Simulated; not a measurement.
Method: Dirac Kohn-Sham, PBE, spin-unpolarised, spherical densities, finite nucleus; computed with the in-house radial solver. The occupation of the 6d shell is varied from Th⁺ ([Rn] 6d1 7s2 (open shells shared over both j by 2j + 1)) to Th ([Rn] 6d2 7s2 (open shells shared over both j by 2j + 1)), with spherical fractional occupations. Wanted, and plotted below: the total energy less the straight line between the end points.

The curve is convex (below the straight line), with the largest deviation among the points computed, −0.80 eV, at 0.5. The end points differ by 6.19 eV, the energy to take the electron out. Convexity is the mark of the delocalisation error, which puts fractional charges too low; for p, d and f shells the spherical spreading of the fraction adds to it.

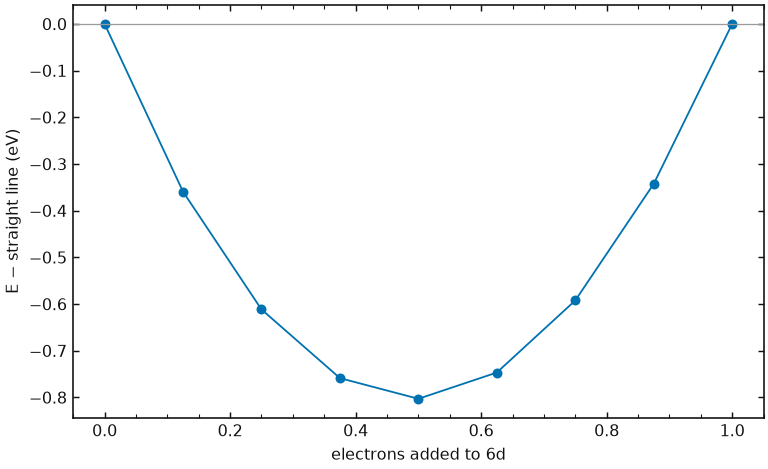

Cost: 9 timed runs behind this needed 0.17 to 0.23 s of wall time each (median 0.2 s), on one thread (processor not recorded).
